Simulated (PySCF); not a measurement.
## Run report: LiNa, single-point calculation

System: LiNa (lithium sodium).
Method: revPBE/cc-pVTZ, RKS (PySCF 2.14.0).

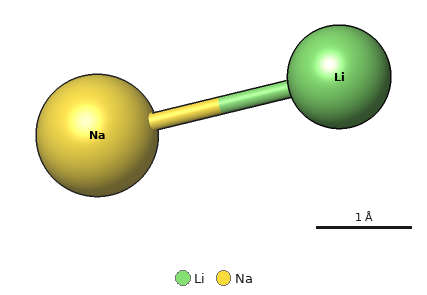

Fig. 1: The structure (ball-and-stick view, seen at an oblique angle). Sticks mark near contacts. Bond lengths as drawn: Li–Na 2.81 Å.

The input (job.py):
```python
from pyscf import gto, dft

molecule = gto.Mole()
molecule.atom = '''
Li     0.000000     0.000000     0.000000
Na     0.000000     0.000000     5.310130
'''
molecule.max_memory = 1860
molecule.unit = 'bohr'
molecule.verbose = 3
molecule.basis = 'cc-pvtz'
molecule.charge = 0
molecule.build()

ks = dft.RKS(molecule)
ks.xc = 'revpbe'
ks.conv_tol = 1e-10
ks.grids.level = 5
ks.kernel()
if not ks.converged:
    ks = ks.newton().run(ks.mo_coeff, ks.mo_occ)

etot = ks.e_tot
print('E(%s) = %.9f' % ('REVPBE', etot))
```

Machine: 1 thread of Arm Neoverse V2, 24 GiB of memory available, shared host.

Command:
```bash
OMP_NUM_THREADS=1 python job.py
```

What the program printed:
```
converged SCF energy = -169.755958849399
E(REVPBE) = -169.755958849
```

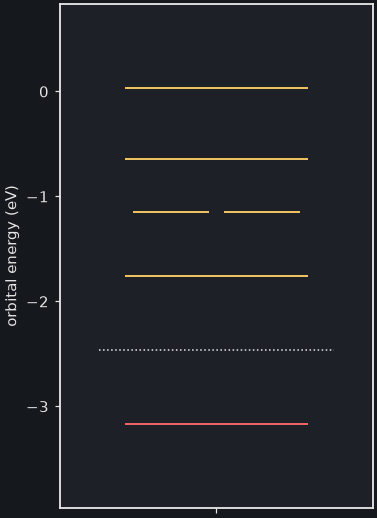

Fig. 2: Orbital energies near the frontier; the dotted line parts filled from empty levels, and levels within 0.02 eV of each other stand side by side. Highest filled −3.17 eV, lowest empty −1.76 eV, 1.41 eV apart.

Results in brief:

| quantity | value |
| --- | --- |
| outcome | converged |
| total energy | −169.755959 hartree |
| basis functions | 64 |
| HOMO | −3.17 eV |
| LUMO | −1.76 eV |
| dipole moment | 0.38 D |
| wall time | 2.7 s |
| peak memory | 0.29 GiB |
